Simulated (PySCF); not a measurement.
C4H5Cl3 (SMILES C=C(C)C(Cl)(Cl)Cl)

Input

```
{"job": {"kind": "nmr", "xc": "PBE0", "basis": "pcSseg-1"}, "charge": 0, "multiplicity": 1}
C     -0.006217     1.536082    -0.399429
C     -0.042564     0.260278    -0.047503
C     -1.177569    -0.342610     0.722181
C      1.057969    -0.700866    -0.390050
Cl     1.752003    -1.398529     1.105171
Cl     0.412820    -2.048632    -1.375302
Cl     2.394950     0.021433    -1.301162
H      0.808493     1.968075    -0.951416
H     -0.812901     2.197228    -0.136665
H     -0.822357    -0.753552     1.665023
H     -1.929625     0.412632     0.927089
H     -1.633803    -1.152223     0.156037
```

Run with:

```sh
OMP_NUM_THREADS=1 python probes_run.py task.json out
```

Geometry: GFN2-xTB.

Method: PBE0/pcSseg-1, SCF density, gas phase, non-relativistic in PySCF 2.14.0.

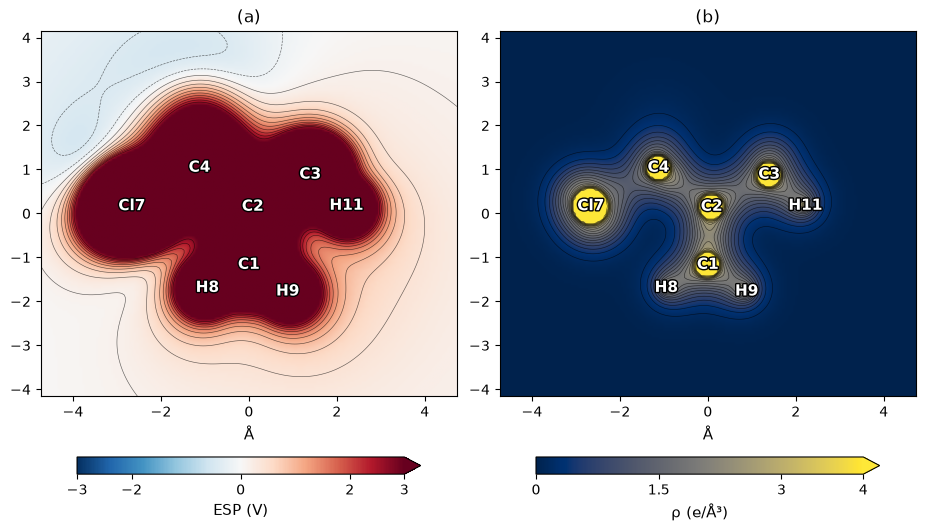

Figure 1. (a) electrostatic potential; (b) total electron density on the plane of atoms C2, C3 and H11.

Q: Read the bonding off the picture.

A: The plane passes through C, Cl and H nuclei. C–C (1.32 Å): the density is about 2.3 e/Å³ at the midpoint. C–Cl (1.77 Å): the density is about 1.4 e/Å³ at the midpoint. C–H (1.07 Å): ρ is about 2.1 e/Å³ halfway. C–C (1.50 Å): the density is about 1.7 e/Å³ at the midpoint. In this plane, outside the dense part of the molecule, the potential is most negative (−0.5 V) near Cl7.

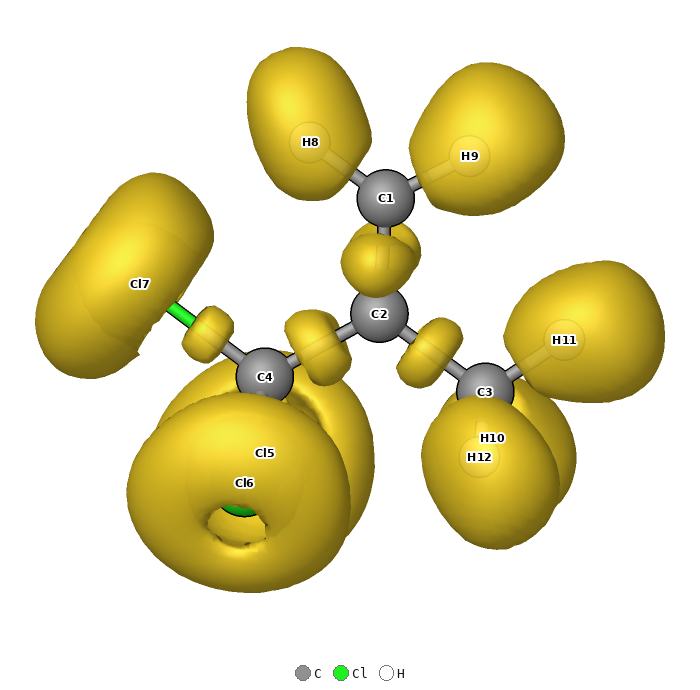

Figure 2. Isosurface of the ELF at 0.8 (yellow), seen across its widest extent. Core shells and regions of very low density are left out.

Q: Where are the electrons localised?

A: The surface consists of three regions between bonded C–C atoms (shared pairs), three regions between bonded C–Cl atoms (shared pairs), five regions around hydrogen nuclei and three rings or bowls of non-bonding electrons around Cl.


C–C (1.32 Å): the ELF peaks at about 0.95 between the atoms: a short, multiple covalent bond. C–Cl (1.77 Å): the ELF peaks at about 0.90 between the atoms, as expected for a shared electron pair.

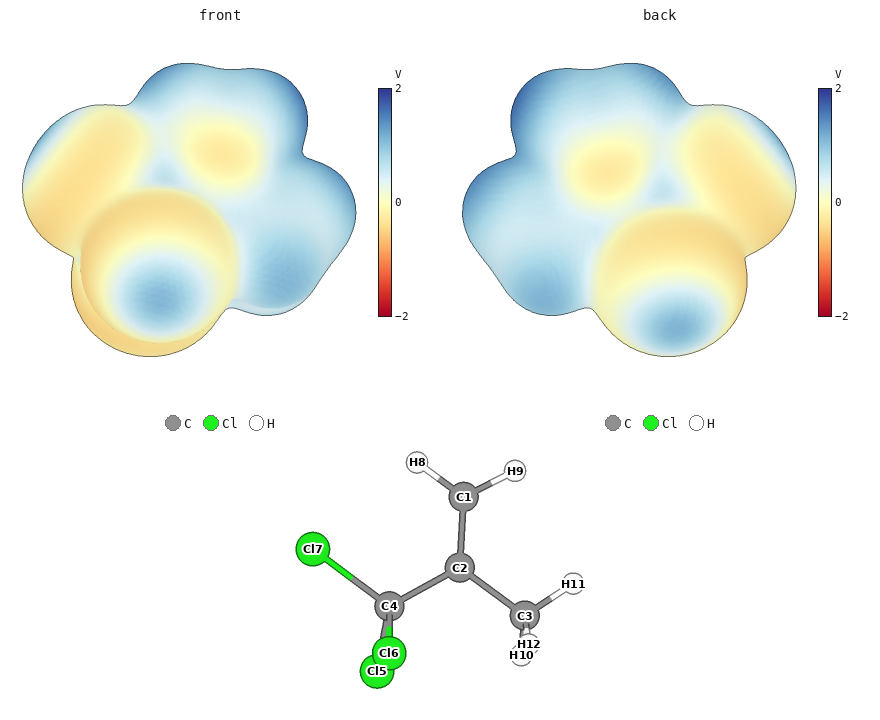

Figure 3. The molecular electrostatic potential painted on the density surface at 0.004 e/bohr³, seen from the front and from behind; red is negative and blue positive. The bare structure is drawn below in the same view.

Q: Which sites attract a positive test charge, and which a negative one?

A: A positive charge is drawn to the negative regions and a negative charge to the positive ones. The most negative region (about −0.5 V) lies over Cl5, Cl6 and Cl7, the most positive (about +1.5 V) over H9. Cl5 shows a σ-hole: about +1.1 V at the tip opposite its bond, against about −0.1 V on its flanks. Cl6 shows a σ-hole: about +1.1 V at the tip opposite its bond, against about 0.0 V on its flanks. Cl7 shows a σ-hole: about +1.2 V at the tip opposite its bond, against about 0.0 V on its flanks.

Timing: the PBE0/pcSseg-1 NMR shielding run behind this (12 atoms in its input) took 70 s on one thread of Intel Xeon at 2.5 GHz, with a peak memory of 0.75 GiB. The host was shared, so the time is rough.
